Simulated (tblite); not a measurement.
**Geometry relaxation of C2H4AlOS (charge +1) (part 1 of 3)**

C2H4AlOS, charge +1, computed with GFN2-xTB geometry optimisation, gas phase (tblite 0.8.0).

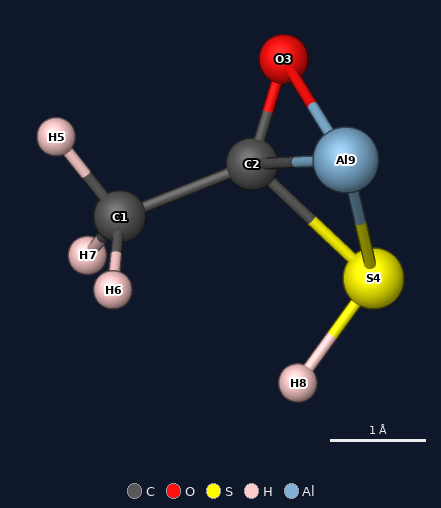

*The starting structure (ball-and-stick view, seen at a tilt; atoms are numbered from 1 in the order of the input). Sticks mark near contacts.*

**Input file**
```
{"job": {"kind": "relax", "xc": "GFN2-xTB", "basis": "xTB"}, "charge": 1, "multiplicity": 1}
C     -0.718800    -0.419900     0.008800
C      0.107400     0.826100    -0.170700
O     -0.291600     1.902300    -0.382900
S      1.894000     0.608100     0.015400
H     -1.790600    -0.131300    -0.097800
H     -0.594600    -0.861200     0.999700
H     -0.463700    -1.162200    -0.750900
H      1.892600    -0.725600     0.282400
Al     0.295300     1.891000     1.569800
```

The first line tells a small driver script what to run in tblite; the rest is the geometry in Å.

Run on 1 CPU thread, shared host.

Run as:
```bash
OMP_NUM_THREADS=1 python <driver script> task.json out
```

**The program's output**
```
step      E/eV     max force
  0    -386.08146    6.900
  1    -386.37039    4.403
  2    -386.63826    2.944
  3    -387.01123    1.868
  4    -387.18068    1.261
  5    -387.30750    1.871
  6    -387.39286    1.340
  7    -387.52853    1.131
  8    -387.57668    1.119
  9    -387.67830    0.775
 10    -387.72383    0.889
 11    -387.78249    0.792
 12    -387.85446    0.849
 13    -387.93282    1.179
 14    -388.06069    1.478
 15    -388.15958    1.292
 16    -388.22979    0.698
 17    -388.24844    1.420
 18    -388.29494    0.508
 19    -388.31119    0.403
 20    -388.33441    0.292
 21    -388.34525    0.279
 22    -388.35793    0.259
 23    -388.36492    0.231
 24    -388.37309    0.243
 25    -388.38055    0.272
 26    -388.38832    0.260
 27    -388.39525    0.241
 28    -388.40023    0.181
 29    -388.40314    0.153
 30    -388.40503    0.127
 31    -388.40634    0.114
 32    -388.40737    0.085
 33    -388.40824    0.081
 34    -388.40898    0.081
 35    -388.40958    0.068
 36    -388.41001    0.056
 37    -388.41034    0.057
 38    -388.41066    0.049
 39    -388.41102    0.056
 40    -388.41129    0.042
 41    -388.41146    0.038
 42    -388.41159    0.045
 43    -388.41177    0.049
 44    -388.41200    0.052
 45    -388.41223    0.049
 46    -388.41239    0.034
 47    -388.41246    0.017
 48    -388.41248    0.008
 49    -388.38794    0.786
 50    -388.40616    0.377
 51    -388.41256    0.219
 52    -388.41335    0.120
 53    -388.41378    0.040
 54    -388.41384    0.031
 55    -388.41390    0.017
 56    -388.41392    0.014
 57    -388.41393    0.009
```

**Trajectory as extended XYZ (Å, eV, eV/Å), 58 frames, from step=0 to step=57**
```
9
Properties=species:S:1:pos:R:3:forces:R:3 step=0 energy=-386.08146
C    -0.7188   -0.4199    0.0088   -0.5820   0.8880  -0.6720
C     0.1074    0.8261   -0.1707    1.6610  -6.4890  -1.6570
O    -0.2916    1.9023   -0.3829   -1.2670   4.0540   0.6050
S     1.8940    0.6081    0.0154   -0.4460  -0.2940  -0.1320
H    -1.7906   -0.1313   -0.0978    0.5630  -0.2550  -0.0620
H    -0.5946   -0.8612    0.9997    0.2220  -0.0200   0.2670
H    -0.4637   -1.1622   -0.7509   -0.0600  -0.0260   0.1070
H     1.8926   -0.7256    0.2824    0.0740   0.2100  -0.0460
Al    0.2953    1.8910    1.5698   -0.1650   1.9340   1.5900
9
Properties=species:S:1:pos:R:3:forces:R:3 step=1 energy=-386.37039
C    -0.7272   -0.4072   -0.0008   -0.3970  -0.6600  -0.2170
C     0.1312    0.7334   -0.1943    0.0850   2.4110  -2.3180
O    -0.3097    1.9602   -0.3742    1.6280  -3.1640   2.5930
S     1.8877    0.6039    0.0136   -1.0120  -0.1560  -0.1980
H    -1.7826   -0.1350   -0.0987    0.0870   0.0150  -0.1530
H    -0.5914   -0.8615    1.0035    0.1160   0.1420  -0.0310
H    -0.4645   -1.1626   -0.7494   -0.2250  -0.2040   0.1440
H     1.8937   -0.7226    0.2818    0.1590   0.0320   0.0150
Al    0.2930    1.9186    1.5926   -0.4420   1.5840   0.1660
9
Properties=species:S:1:pos:R:3:forces:R:3 step=2 energy=-386.63826
C    -0.7335   -0.4116   -0.0055    0.1520  -0.3880  -0.2130
C     0.1378    0.7382   -0.2258   -0.0740   0.9340  -1.4140
O    -0.2959    1.9387   -0.3433    1.0850  -1.7240   2.1260
S     1.8749    0.6012    0.0109   -0.6200  -0.1590  -0.1970
H    -1.7797   -0.1357   -0.1006   -0.1290   0.0630  -0.1690
H    -0.5894   -0.8600    1.0040    0.1140   0.2460  -0.1480
H    -0.4672   -1.1649   -0.7474   -0.2420  -0.3310   0.0550
H     1.8957   -0.7215    0.2818    0.1380  -0.0150  -0.0040
Al    0.2875    1.9428    1.5998   -0.4240   1.3740  -0.0370
9
Properties=species:S:1:pos:R:3:forces:R:3 step=3 energy=-387.01123
C    -0.7332   -0.4213   -0.0214    0.1280  -0.1850  -0.3160
C     0.1503    0.7227   -0.3068    0.0240  -1.1610   0.3410
O    -0.2578    1.8960   -0.2409   -0.1930   1.1520   1.4580
S     1.8420    0.5913    0.0008    0.3970  -0.2260  -0.1680
H    -1.7798   -0.1353   -0.1088   -0.0320   0.0270  -0.1560
H    -0.5822   -0.8493    1.0001    0.1480   0.4150  -0.3000
H    -0.4787   -1.1798   -0.7437   -0.2490  -0.6910  -0.1700
H     1.9027   -0.7201    0.2812    0.1310  -0.1680  -0.0670
Al    0.2668    2.0232    1.6134   -0.3540   0.8370  -0.6220
9
Properties=species:S:1:pos:R:3:forces:R:3 step=4 energy=-387.18068
C    -0.7356   -0.4315   -0.0372    0.1820  -0.1180  -0.3370
C     0.1607    0.6957   -0.3535   -0.3830  -0.2060   1.1810
O    -0.2378    1.8885   -0.1514   -0.2560   0.6750   1.0340
S     1.8282    0.5811   -0.0082    0.8240  -0.2220  -0.1900
H    -1.7781   -0.1353   -0.1163   -0.0650   0.0200  -0.1730
H    -0.5750   -0.8361    0.9932    0.1230   0.4300  -0.3480
H    -0.4898   -1.2008   -0.7443   -0.2710  -0.8260  -0.2470
H     1.9094   -0.7221    0.2797    0.1420  -0.3060  -0.1140
Al    0.2481    2.0877    1.6119   -0.2960   0.5530  -0.8050
9
Properties=species:S:1:pos:R:3:forces:R:3 step=5 energy=-387.30750
C    -0.7351   -0.4455   -0.0608    0.0220  -0.0250  -0.3140
C     0.1619    0.6756   -0.3805   -0.2260   0.6040   1.7560
O    -0.2180    1.8822   -0.0345   -0.5120  -0.1210  -0.3310
S     1.8296    0.5658   -0.0220    0.7820  -0.1920  -0.3220
H    -1.7777   -0.1348   -0.1279    0.0200  -0.0590  -0.1910
H    -0.5651   -0.8136    0.9791    0.0680   0.3230  -0.3230
H    -0.5073   -1.2397   -0.7496   -0.2520  -0.6540  -0.1860
H     1.9195   -0.7308    0.2756    0.1370  -0.4050  -0.1660
Al    0.2223    2.1680    1.5945   -0.0400   0.5300   0.0770
9
Properties=species:S:1:pos:R:3:forces:R:3 step=6 energy=-387.39286
C    -0.7343   -0.4486   -0.0681   -0.0260  -0.0450  -0.2820
C     0.1576    0.6826   -0.3531    0.1480   0.2910   1.3000
O    -0.2245    1.8832   -0.0243   -0.5190  -0.1240  -0.4260
S     1.8440    0.5610   -0.0283    0.3920  -0.1600  -0.3100
H    -1.7776   -0.1354   -0.1322    0.0410  -0.0820  -0.1990
H    -0.5628   -0.8052    0.9717    0.0330   0.2060  -0.2290
H    -0.5134   -1.2556   -0.7538   -0.2120  -0.3930  -0.0730
H     1.9228   -0.7384    0.2726    0.1210  -0.3290  -0.1760
Al    0.2182    2.1837    1.5897    0.0230   0.6360   0.3960
9
Properties=species:S:1:pos:R:3:forces:R:3 step=7 energy=-387.52853
C    -0.7344   -0.4591   -0.0930    0.0920   0.0660   0.0130
C     0.1596    0.6973   -0.2734    0.4650  -0.5320   0.0980
O    -0.2492    1.8820   -0.0008   -0.2670  -0.1450  -0.3240
S     1.8775    0.5456   -0.0508   -0.2890  -0.0790  -0.1410
H    -1.7760   -0.1390   -0.1479    0.0340  -0.0850  -0.2390
H    -0.5567   -0.7818    0.9501   -0.1030  -0.1220  -0.0450
H    -0.5329   -1.2989   -0.7630   -0.0630   0.1650   0.0970
H     1.9338   -0.7625    0.2609    0.0660  -0.0970  -0.2250
Al    0.2084    2.2437    1.5918    0.0640   0.8290   0.7660
9
Properties=species:S:1:pos:R:3:forces:R:3 step=8 energy=-387.57668
C    -0.7332   -0.4645   -0.1069    0.0810   0.0240   0.1430
C     0.1672    0.6927   -0.2487    0.3110  -0.4400  -0.1310
O    -0.2575    1.8742    0.0274   -0.0450  -0.3450  -0.3390
S     1.8856    0.5352   -0.0646   -0.3200  -0.0540  -0.0750
H    -1.7745   -0.1418   -0.1603    0.0550  -0.0670  -0.2460
H    -0.5540   -0.7704    0.9384   -0.1730  -0.2660   0.0230
H    -0.5450   -1.3208   -0.7660    0.0170   0.3490   0.1360
H     1.9412   -0.7750    0.2520    0.0390  -0.0330  -0.2580
Al    0.2002    2.2977    1.6026    0.0350   0.8320   0.7470
9
Properties=species:S:1:pos:R:3:forces:R:3 step=9 energy=-387.67830
C    -0.7286   -0.4792   -0.1390   -0.0470  -0.1200   0.3560
C     0.1888    0.6703   -0.2005   -0.2180  -0.0090  -0.3510
O    -0.2707    1.8408    0.1052    0.5890  -0.5030   0.0260
S     1.8980    0.5067   -0.1008   -0.1170  -0.0210   0.0420
H    -1.7688   -0.1497   -0.1977    0.1100  -0.0070  -0.2270
H    -0.5511   -0.7481    0.9096   -0.3360  -0.5850   0.2210
H    -0.5752   -1.3690   -0.7705    0.2290   0.6270   0.1520
H     1.9613   -0.8063    0.2231   -0.0230   0.0610  -0.3350
Al    0.1764    2.4617    1.6446   -0.1890   0.5570   0.1170
9
Properties=species:S:1:pos:R:3:forces:R:3 step=10 energy=-387.72383
C    -0.7273   -0.4891   -0.1520   -0.1350  -0.1210   0.4200
C     0.1972    0.6522   -0.1936   -0.3910   0.3450  -0.0720
O    -0.2629    1.8160    0.1618    0.7630  -0.4480   0.0860
S     1.8992    0.4906   -0.1193    0.0850   0.0070   0.0310
H    -1.7641   -0.1535   -0.2208    0.0830   0.0190  -0.1890
H    -0.5537   -0.7445    0.8984   -0.4040  -0.6720   0.2780
H    -0.5880   -1.3861   -0.7703    0.3260   0.5790   0.0720
H     1.9718   -0.8206    0.2037   -0.0450   0.0300  -0.3640
Al    0.1578    2.5622    1.6660   -0.2840   0.2620  -0.2630
9
Properties=species:S:1:pos:R:3:forces:R:3 step=11 energy=-387.78249
C    -0.7285   -0.4963   -0.1500   -0.1910  -0.0230   0.3960
C     0.1977    0.6379   -0.1999   -0.2310   0.4030   0.3230
O    -0.2404    1.7931    0.2006    0.5870  -0.0360   0.1700
S     1.8964    0.4810   -0.1297    0.2720  -0.0210  -0.0630
H    -1.7594   -0.1557   -0.2396   -0.0120   0.0380  -0.1140
H    -0.5648   -0.7588    0.8989   -0.4140  -0.6190   0.2710
H    -0.5881   -1.3808   -0.7674    0.3690   0.2860  -0.0990
H     1.9772   -0.8273    0.1832   -0.0400  -0.0560  -0.3660
Al    0.1399    2.6342    1.6779   -0.3400   0.0290  -0.5180
9
Properties=species:S:1:pos:R:3:forces:R:3 step=12 energy=-387.85446
C    -0.7338   -0.5048   -0.1375   -0.1120   0.1280   0.2520
C     0.1968    0.6242   -0.1969    0.1510   0.1710   0.7130
O    -0.2021    1.7673    0.2488    0.2050   0.6440   0.3250
S     1.8986    0.4679   -0.1450    0.3210  -0.0670  -0.1850
H    -1.7541   -0.1579   -0.2669   -0.1580   0.0610   0.0110
H    -0.5893   -0.7923    0.9058   -0.4140  -0.4890   0.2360
H    -0.5793   -1.3668   -0.7662    0.3900  -0.0410  -0.2630
H     1.9832   -0.8378    0.1476   -0.0210  -0.1760  -0.3560
Al    0.1101    2.7273    1.6843   -0.3610  -0.2310  -0.7330
9
Properties=species:S:1:pos:R:3:forces:R:3 step=13 energy=-387.93282
C    -0.7407   -0.5110   -0.1183    0.0410   0.2200   0.0610
C     0.1986    0.6165   -0.1775    0.4740  -0.1750   0.9140
O    -0.1615    1.7536    0.2943   -0.1560   1.0980   0.4010
S     1.9065    0.4548   -0.1627    0.2020  -0.0990  -0.2530
H    -1.7517   -0.1590   -0.2934   -0.1950   0.0570   0.1430
H    -0.6232   -0.8375    0.9183   -0.4070  -0.3050   0.1100
H    -0.5616   -1.3492   -0.7690    0.3650  -0.1620  -0.2760
H     1.9881   -0.8511    0.1049    0.0000  -0.2660  -0.3390
Al    0.0755    2.8102    1.6774   -0.3220  -0.3670  -0.7610
9
Properties=species:S:1:pos:R:3:forces:R:3 step=14 energy=-388.06069
C    -0.7512   -0.5181   -0.0825    0.2720   0.2380  -0.1990
C     0.2090    0.6091   -0.1175    0.7640  -0.6510   0.9500
O    -0.0973    1.7492    0.3669   -0.5480   1.3140   0.3970
S     1.9254    0.4316   -0.1966   -0.1650  -0.1280  -0.2200
H    -1.7505   -0.1597   -0.3343   -0.0260   0.0090   0.3730
H    -0.6912   -0.9228    0.9418   -0.3700   0.0660  -0.2710
H    -0.5222   -1.3170   -0.7779    0.2690  -0.0840  -0.0700
H     1.9955   -0.8796    0.0244    0.0150  -0.3180  -0.3140
Al    0.0127    2.9346    1.6497   -0.2110  -0.4460  -0.6460
9
Properties=species:S:1:pos:R:3:forces:R:3 step=15 energy=-388.15958
C    -0.7554   -0.5189   -0.0546    0.4320   0.1920  -0.2550
C     0.2243    0.6088   -0.0500    0.7130  -0.8820   0.6190
O    -0.0605    1.7668    0.4060   -0.6170   0.8020   0.1610
S     1.9386    0.4163   -0.2206   -0.4690  -0.1480  -0.0520
H    -1.7495   -0.1596   -0.3527    0.1850  -0.0090   0.5000
H    -0.7493   -0.9873    0.9561   -0.2730   0.3490  -0.5880
H    -0.4844   -1.2873   -0.7846    0.1560   0.0760   0.1840
H     1.9984   -0.9038   -0.0379    0.0060  -0.2400  -0.2880
Al   -0.0321    2.9922    1.6121   -0.1330  -0.1390  -0.2810
9
Properties=species:S:1:pos:R:3:forces:R:3 step=16 energy=-388.22979
C    -0.7512   -0.5226   -0.0470    0.4500   0.2790  -0.0870
C     0.2486    0.5989    0.0302    0.3140  -0.5830   0.1500
O    -0.0450    1.7759    0.4589   -0.3200   0.1360   0.0770
S     1.9478    0.3940   -0.2492   -0.6250  -0.0860   0.2030
H    -1.7424   -0.1617   -0.3683    0.3490   0.0520   0.5230
H    -0.7965   -1.0220    0.9468   -0.2030   0.3630  -0.5600
H    -0.4623   -1.2784   -0.7874    0.1800   0.1750   0.2530
H     2.0065   -0.9357   -0.0980   -0.0480  -0.1120  -0.2730
Al   -0.0753    3.0788    1.5880   -0.0970  -0.2240  -0.2850
9
Properties=species:S:1:pos:R:3:forces:R:3 step=17 energy=-388.24844
C    -0.7383   -0.5092   -0.0386    0.3260   0.1090   0.0050
C     0.2637    0.5998    0.0656   -0.2510  -0.2420  -0.2780
O    -0.0594    1.8046    0.4323   -0.0140  -1.2720  -0.6300
S     1.9338    0.3959   -0.2413   -0.2040  -0.1030   0.2480
H    -1.7349   -0.1585   -0.3392    0.2970   0.1770   0.3230
H    -0.8180   -1.0260    0.9352   -0.0690   0.2390  -0.3020
H    -0.4391   -1.2580   -0.7821    0.1350   0.1880   0.2270
H     2.0000   -0.9411   -0.1117   -0.0710  -0.0140  -0.2290
Al   -0.0777    3.0196    1.5537   -0.1490   0.9180   0.6350
9
Properties=species:S:1:pos:R:3:forces:R:3 step=18 energy=-388.29494
C    -0.7316   -0.5109   -0.0436    0.1520   0.0350   0.0220
C     0.2716    0.5852    0.0869   -0.3360   0.0470  -0.2670
O    -0.0552    1.7843    0.4646    0.0430  -0.5060   0.0090
S     1.9321    0.3823   -0.2527   -0.0680  -0.0730   0.2740
H    -1.7264   -0.1588   -0.3479    0.2930   0.2290   0.2990
H    -0.8303   -1.0266    0.9219   -0.0780   0.1330  -0.1160
H    -0.4388   -1.2637   -0.7801    0.2120   0.1420   0.1340
H     2.0059   -0.9558   -0.1372   -0.1020  -0.0100  -0.2370
Al   -0.0972    3.0914    1.5621   -0.1140   0.0020  -0.1170
9
Properties=species:S:1:pos:R:3:forces:R:3 step=19 energy=-388.31119
C    -0.7273   -0.5088   -0.0409    0.0060  -0.0980  -0.0170
C     0.2698    0.5795    0.0841   -0.2150   0.2080  -0.1030
O    -0.0508    1.7766    0.4707   -0.0250  -0.3280   0.0560
S     1.9274    0.3790   -0.2494    0.0660  -0.0590   0.2200
H    -1.7199   -0.1545   -0.3421    0.2180   0.2360   0.2440
H    -0.8383   -1.0295    0.9194   -0.0330   0.1280  -0.0640
H    -0.4304   -1.2568   -0.7770    0.1880   0.0590   0.0760
H     2.0042   -0.9581   -0.1485   -0.1030  -0.0500  -0.2320
Al   -0.1048    3.0999    1.5575   -0.1010  -0.0980  -0.1800
```

Time and hardware: the GFN2-xTB geometry optimisation behind this (9 atoms in its input) took 0.41 s of wall time on one thread of Arm Neoverse N1. The machine was shared, so the time is rough.
